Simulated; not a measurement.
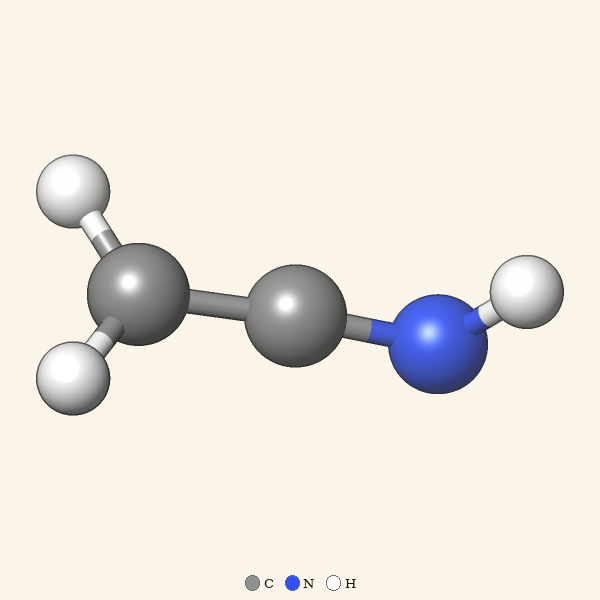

Starting geometry of the run.

The calculation was set up as follows.

```yaml
crystal:
  periodic: [false, false, false]
  atoms:
    - {symbol: C, position_ang: [-0.735416, -0.035607, -0.632015]}
    - {symbol: C, position_ang: [0.189077, 0.098586, 0.279666]}
    - {symbol: N, position_ang: [0.982345, 0.304171, 1.179982]}
    - {symbol: H, position_ang: [-0.709518, 0.571218, -1.526629]}
    - {symbol: H, position_ang: [-1.525894, -0.762036, -0.502489]}
    - {symbol: H, position_ang: [1.841607, -0.240430, 1.155386]}
basis:
  gaussian: {orbitals: def2-SVP}
hamiltonian: {xc: {name: BLYP}, dispersion: d3bjatm}
md: {timestep: 2 fs, n_steps: 20, ensemble: nvt_langevin, temperature: 500, initial_velocities: maxwell_boltzmann, friction: 0.01, seed: 92}
```

Command:

```sh
dft run in.yaml --threads 2 --pin off --events-out ev --progress --plain --max-ram 4352MiB
```

What the program printed (its end):

```
mean field -3607.18255707 eV, -132.5615139363 hartree, gradient 1.2e-5 eV, S^2 0.000000; 0 other end points of the search recorded, 0 dependent functions left out
the calculation of the forces begins
reference -3607.18281051 eV, -132.5615232499 hartree; 11, 11 occupied and 46, 46 virtual orbitals, 662 factors
md step    19: t =    38.00 fs  T =   224.8 K  F+E_penalty+E_count = -3607.34085010 eV  E_kin = 0.174370 eV  (31 SCF iters, 3 dispersion substeps)
these checks for a lower state are left out or cut short: starts, cluster_reference, orbital_swaps, neighbouring_geometries, increment
662 factors; their error is unknown
mean field -3607.11171266 eV, -132.5589104520 hartree, gradient 1.2e-5 eV, S^2 0.000000; 0 other end points of the search recorded, 0 dependent functions left out
the calculation of the forces begins
reference -3607.11196238 eV, -132.5589196293 hartree; 11, 11 occupied and 46, 46 virtual orbitals, 662 factors
662 factors; their error is unknown
mean field -3607.11171266 eV, -132.5589104520 hartree, gradient 2.1e-5 eV, S^2 0.000000; 1 other end points of the search recorded, 0 dependent functions left out
the calculation of the forces begins
reference -3607.11196238 eV, -132.5589196293 hartree; 11, 11 occupied and 46, 46 virtual orbitals, 662 factors
md step    20: t =    40.00 fs  T =   157.2 K  F+E_penalty+E_count = -3607.27051326 eV  E_kin = 0.121903 eV  (27 SCF iters, 3 dispersion substeps)
Total energy: -3607.27076299 eV, -132.5647554438 hartree
Atom 0 at    -0.757536    -0.251724    -0.686827 Å, force     1.386366     1.297582     0.161036 eV/Å
Atom 1 at     0.222358     0.133728     0.152691 Å, force    -0.200266    -0.338929     1.039460 eV/Å
Atom 2 at     0.969455     0.544483     1.078922 Å, force    -3.066255     0.499192    -1.646245 eV/Å
Atom 3 at    -0.913171     0.243125    -1.639416 Å, force     0.471447     0.539725    -0.602184 eV/Å
Atom 4 at    -1.569044    -0.934172    -0.558469 Å, force    -0.509906    -1.049662     0.999440 eV/Å
Atom 5 at     1.856925     0.142735     1.232199 Å, force     1.918614    -0.947908     0.048493 eV/Å
Dipole moment:     0.142402    -0.177986    -0.097120 e Å
```

The calculation finished and met its thresholds.
